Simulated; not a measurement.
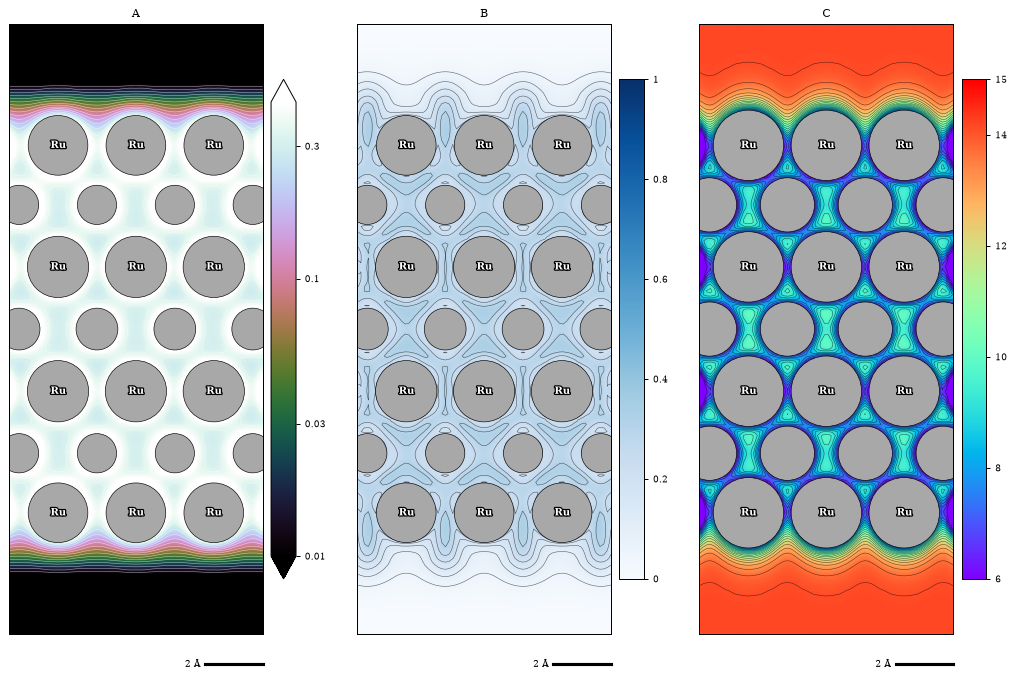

Ru (slab): 3 fields on the (100) plane of the calculation cell, a cut from vacuum to vacuum, with unlabelled colour scales. Grey discs cover the atomic cores.

Computed without spin polarisation.

Computed with an electronic-structure code, DFT PBE, scalar-relativistic, plane waves, PAW.

Question: The panels show electron localisation function, electrostatic potential energy of an electron and valence pseudo-density in some order. Assign them.

Answer: Panel A: valence pseudo-density. Panel B: electron localisation function. Panel C: electrostatic potential energy of an electron (low next to the atoms, rising into the space between them). From the grid: Ru–Ru (2.71 Å): the density is about 0.38 e/Å³ at the midpoint; the ELF is about 0.30 at the midpoint.

The PBE relaxation behind this (7 atoms in its input) took 24 s on 8 threads of Intel Xeon Platinum 8375C (Ice Lake), with a peak memory of 1.1 GiB. The host was shared with other jobs. The program was a development build.
